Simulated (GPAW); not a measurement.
**GaPH₄: atomisation calculation**

The run: atomisation calculation of GaPH₄. Method and program: PBEsol/plane waves, RKS, scalar-relativistic datasets (GPAW 26.7.0).

The geometry comes from this level: GFN2-xTB.

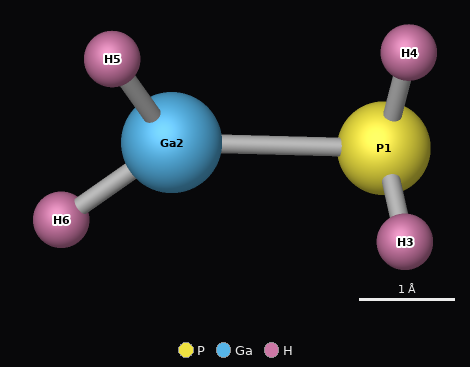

The structure (ball-and-stick view, seen at a tilt; atoms are numbered from 1 in the order of the input). Sticks mark near contacts.

**The input (run.py)**
```python
from ase import Atoms
from ase.io import read
from gpaw import GPAW, PW, setup_paths
from gpaw.atom.configurations import parameters
from gpaw.atom.generator import Generator

molecule = read("molecule.xyz")
molecule.center(vacuum=4.5)

for symbol in ["Ga", "H", "P"]:
    Generator(symbol, xcname="PBEsol", scalarrel=True, nofiles=True, txt=None).run(**parameters[symbol])
setup_paths.insert(0, ".")

calc = GPAW(mode=PW(800),
            xc="PBEsol",
            convergence={"energy": 0.001, "density": 0.001, "eigenstates": 1e-06},
            maxiter=60,
            symmetry="off",
            txt="-")
molecule.calc = calc

xcs = ["GGA_X_B88+GGA_C_P86", "M06-L", "HCTH407", "RPBE", "PBE", "GGA_XC_B97_D", "GGA_X_OPTX+GGA_C_LYP", "revTPSS"]
e = molecule.get_potential_energy()
e_mol = {"PBEsol": e}
for xc in xcs:
    e_mol[xc] = e + calc.get_xc_difference(xc)

e_atom = {}
for symbol in sorted(set(molecule.symbols)):
    atom = Atoms(symbol, cell=molecule.cell, pbc=molecule.pbc)
    atom.center()
    atom.calc = GPAW(mode=PW(800),
                     xc="PBEsol",
                     convergence={"energy": 0.001, "density": 0.001, "eigenstates": 1e-06},
                     maxiter=150,
                     symmetry="off",
                     hund=True,
                     txt=f'{symbol}_atom.txt')
    e = atom.get_potential_energy()
    e_atom[symbol] = {"PBEsol": e}
    for xc in xcs:
        e_atom[symbol][xc] = e + atom.calc.get_xc_difference(xc)

atomisation = {xc: sum(e_atom[x][xc] for x in molecule.symbols) - e_mol[xc] for xc in e_mol}
for xc, de in atomisation.items():
    print(f'{xc:32} {de:9.3f} eV')
```

**File molecule.xyz**
```
6

P     -0.669110    -1.333910     0.250930
Ga    -0.065680     0.909150     0.060020
H      0.593750    -1.624770     0.792310
H     -0.203860    -1.564710    -1.052890
H      0.702380     1.562830    -1.180390
H     -0.357480     2.051420     1.130020
```

Run on 1 thread of AMD EPYC (Zen 3), 189 GiB of memory available, shared host.

Launch command:
```bash
python3 run.py
```

**The program's output**
```
__  _  _
 | _ |_)|_||  |
 |__||  | ||/\| - 26.7.0

units:  Angstrom and eV
cores:  1
OpenMP: False

Versions:
  Python: 3.12.14
  ASE:    3.29.0
  Numpy:  2.5.5
  Scipy:  1.18.1
  Libxc:  7.0.0

Input parameters:
  mode=PW(ecut=800.0),
  convergence={'energy': 0.001, 'density': 0.001, 'eigenstates': 1e-06},
  maxiter=60,
  symmetry=Symmetry(point_group=False, time_reversal=False),
  xc=XC(name='PBEsol')

Diagonalizing LCAO Hamiltonian
Converting LCAO to pw mode
         .------------------------.
        /|                        |
       / |                        |
      /  |                        |
     /   |                        |
    /    |                        |
   /     |                        |
  /      |                        |
 *       |        H               |
 |       |                        |
 |       |        Ga              |
 |       |        H               |
 |       |     P    H             |
 |       |      H                 |
 |       .------------------------.
 |      /                        /
 |     /                        /
 |    /                        /
 |   /                        /
 |  /                        /
 | /                        /
 |/                        /
 *------------------------*

Atoms  # Å, Bohr magnetons
|   | symbol |        x |        y |        z |    initial magnetic moments |
|---|--------|----------|----------|----------|-----------------------------|
| 0 |      P | 4.500000 | 4.790860 | 5.931320 | ( 0.0000,  0.0000,  0.0000) |
| 1 |     Ga | 5.103430 | 7.033920 | 5.740410 | ( 0.0000,  0.0000,  0.0000) |
| 2 |      H | 5.762860 | 4.500000 | 6.472700 | ( 0.0000,  0.0000,  0.0000) |
| 3 |      H | 4.965250 | 4.560060 | 4.627500 | ( 0.0000,  0.0000,  0.0000) |
| 4 |      H | 5.871490 | 7.687600 | 4.500000 | ( 0.0000,  0.0000,  0.0000) |
| 5 |      H | 4.811630 | 8.176190 | 6.810410 | ( 0.0000,  0.0000,  0.0000) |

Unit cell  # Å
| periodic |         x |         y |         z |   lengths |    angles |
|----------|-----------|-----------|-----------|-----------|-----------|
|       no | 10.371490 |  0.000000 |  0.000000 | 10.371490 | 90.000000 |
|       no |  0.000000 | 12.676190 |  0.000000 | 12.676190 | 90.000000 |
|       no |  0.000000 |  0.000000 | 11.310410 | 11.310410 | 90.000000 |

Number of symmetries: 1
Symmetry operations  # r_c * U_cc + t_c -> r_c
|   | kind |            matrix            |
|---|------|------------------------------|
| 0 |  E   |  1, 0, 0,  0, 1, 0,  0, 0, 1 |

BZ-sampling:
  Number of BZ points: 1
  Number of IBZ points: 1

  Monkhorst-Pack size: [1, 1, 1]
  Monkhorst-Pack shift: [0, 0, 0]

K-points  # in reciprocal-cell coordinates
|   |                                coordinates |     weight |
|---|--------------------------------------------|------------|
| 0 | (  0.00000000,   0.00000000,   0.00000000) | 1.00000000 |

Plane wave coefficients: 38175
Cutoff: 800.0 eV

Spin-components: 1 (collinear spins)
Bands:           12
Projectors:      22
Spin-degeneracy: 2
Datatype:        float64

  Storage: CPU
  Wave functions: 7_329_600 bytes (7_329_600 per core)
  Projectors: 17_102_400 bytes (17_102_400 per core)

Parallelization:
  kpt:    1
  domain: 1
  band:   1

Density:
  Valence electrons: 12.0
  Components: 1
  Grid points: [70 84 75]
  Charge: 0.0  # |e|

Potential:
  Grid points: [70 84 75]

species:
  P:
    name:    Phosphorus
    Z:       15.0
    valence: 5
    core:    10
    charge:  0.0  # [|e|]
    file:    P.PBEsol
    compensation charges:
      type: gauss
      rc: 0.30  # [Å]
      lmax: 2
    cutoffs:
      filter: 1.69  # [Å]
      core: 1.81  # [Å]
    projectors
    | kind |    occ | energy [eV] | rcut [Å] |
    |------|--------|-------------|----------|
    |   3s |  2.000 |     -13.916 |    0.953 |
    |   3p |  3.000 |      -5.479 |    0.953 |
    |    s |        |      13.296 |    0.953 |
    |    p |        |      21.732 |    0.953 |
    |    d |        |       0.000 |    0.953 |

    Using partial waves for P as LCAO basis

  Ga:
    name:    Gallium
    Z:       31.0
    valence: 3
    core:    28
    charge:  0.0  # [|e|]
    file:    Ga.PBEsol
    compensation charges:
      type: gauss
      rc: 0.37  # [Å]
      lmax: 2
    cutoffs:
      filter: 2.06  # [Å]
      core: 4.17  # [Å]
    projectors
    | kind |    occ | energy [eV] | rcut [Å] |
    |------|--------|-------------|----------|
    |   4s |  2.000 |      -8.959 |    1.164 |
    |   4p |  1.000 |      -2.572 |    1.164 |
    |    s |        |      18.252 |    1.164 |
    |    p |        |      24.640 |    1.164 |
    |    d |        |       0.000 |    1.164 |

    Using partial waves for Ga as LCAO basis

  H:
    name:    Hydrogen
    Z:       1.0
    valence: 1
    core:    0
    charge:  0.0  # [|e|]
    file:    H.PBEsol
    compensation charges:
      type: gauss
      rc: 0.15  # [Å]
      lmax: 2
    cutoffs:
      filter: 0.85  # [Å]
      core: 0.53  # [Å]
    projectors
    | kind |    occ | energy [eV] | rcut [Å] |
    |------|--------|-------------|----------|
    |   1s |  1.000 |      -6.334 |    0.476 |
    |    s |        |      20.878 |    0.476 |
    |    p |        |       0.000 |    0.476 |

    Using partial waves for H as LCAO basis

Reference energy: -62180.304788  # eV

eigensolver:
  PPCG
  Converge bands: occupied
  niter=2

density mixing:
  MSR1-Mixer
  Pratt-step length: 0.05
  Maximum mixing coefficient: 0.75
  Old densities: 10
  SVD Regularization: 0.005
  Good broyden scale: 1.0
  Trust region scale: 1.0
  Backstep threshold: 4.0
  History deletion threshold: 6.0
  Fourier metric: weight=20.0, sigma=0.015

occupation numbers:
  # Zero width

poisson solver:
  ecut: 6400.0  # eV

xc functional:
  name: PBEsol with 2 nearest neighbor stencil

Initialization done in: 7.696 s

convergence criteria:
- Maximum [total energy] change in last 3 cyles: 0.001 eV / valence electron
- Maximum integral of absolute [dens]ity change: 0.001 electrons / valence electron
- Maximum integral of absolute [eigenst]ate change: 1e-06 eV^2 / valence electron
maximum number of iterations: 60

SCF iterations
|iter     |     time |      energy | eigst |  dens |
|---------|----------|-------------|-------|-------|
|iter:   1| 00:00:08 |  -22.517870 | +0.44 |       |
|iter:   2| 00:00:13 |  -22.361480 | -1.18 | -0.60 |
|iter:   3| 00:00:17 |  -21.074378 | -1.11 | -0.63 |
|iter:   4| 00:00:21 |  -21.046870 | -2.26 | -1.25 |
|iter:   5| 00:00:27 |  -21.047804 | -3.26 | -1.67 |
|iter:   6| 00:00:32 |  -21.048342c| -4.03 | -2.07 |
|iter:   7| 00:00:38 |  -21.048393c| -4.96 | -2.63 |
|iter:   8| 00:00:44 |  -21.048401c| -5.78 | -3.14c|
|iter:   9| 00:00:49 |  -21.048401c| -6.17c| -3.86c|

Converged in 9 steps
SCF loop duration: 41.800 s (4.644 s/step)
Energy contributions relative to reference atoms: (reference = -62180.304788)

Energy contributions:
  Kinetic:          34.110945
  Coulomb:         -35.318252
  Zero:              0.013258
  External:          0.000000
  Xc:              -19.854352
  Entropy:           0.000000
  Spinorbit:         0.000000
  ----------------------------
  Free energy:     -21.048401
  Extrapolated:    -21.048401

dipole moment: (0.076574, -0.069737, -0.035063)  # |e|*Ang

Fermi level: -4.206
Eigenvalues  # (at kpt = [0.000, 0.000, 0.000])
| band index |      eig [eV] | occ [0-2] |
|------------|---------------|-----------|
|          0 |       -15.585 |     2.000 |
|          1 |       -10.664 |     2.000 |
|          2 |        -9.269 |     2.000 |
|          3 |        -7.590 |     2.000 |
|          4 |        -6.634 |     2.000 |
|          5 |        -6.103 |     2.000 |
|          6 |        -2.309 |     0.000 |
|          7 |        -0.742 |     0.000 |
|          8 |        -0.458 |     0.000 |
|          9 |        -0.152 |     0.000 |
|         10 |         0.461 |     0.000 |
|         11 |         0.980 |     0.000 |

Gap: 3.794 eV
Transition (v -> c):
  (s=0, k=0, n=5, [0.00, 0.00, 0.00]) -> (s=0, k=0, n=6, [0.00, 0.00, 0.00])
No difference between direct/indirect transitions
vacuum-level: 0.326  # V
PBEsol                              14.710 eV
GGA_X_B88+GGA_C_P86                 14.479 eV
M06-L                               14.200 eV
HCTH407                             13.712 eV
RPBE                                13.485 eV
PBE                                 13.952 eV
GGA_XC_B97_D                        14.127 eV
GGA_X_OPTX+GGA_C_LYP                13.846 eV
revTPSS                             14.700 eV
```

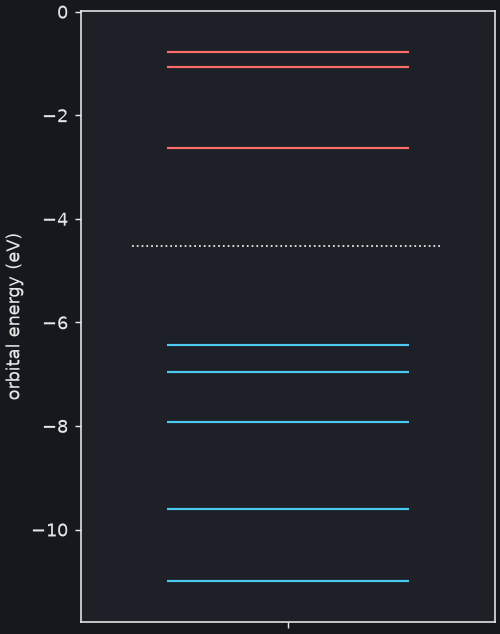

Orbital energies near the frontier; the dotted line parts filled from empty levels, and levels within 0.02 eV of each other stand side by side. Highest filled −6.43 eV, lowest empty −2.63 eV, 3.80 eV apart.

**Key numbers**

| quantity | value |
| --- | --- |
| outcome | converged |
| energy relative to the program's reference atoms | −21.0484 eV |
| atomisation energy | 14.710 eV |
| HOMO | −6.43 eV |
| LUMO | −2.63 eV |
| dipole moment | 0.53 D |
| wall time | 7.9 min |
| peak memory | 2.6 GiB |

Settings chosen away from the usual ones: ecut set to 800 (from 600); conv set to {"energy": 0.001, "density": 0.001, "eigenstates": 1e-06}. The record of the run, not the program, notes: datasets made with stock radii, not tested.
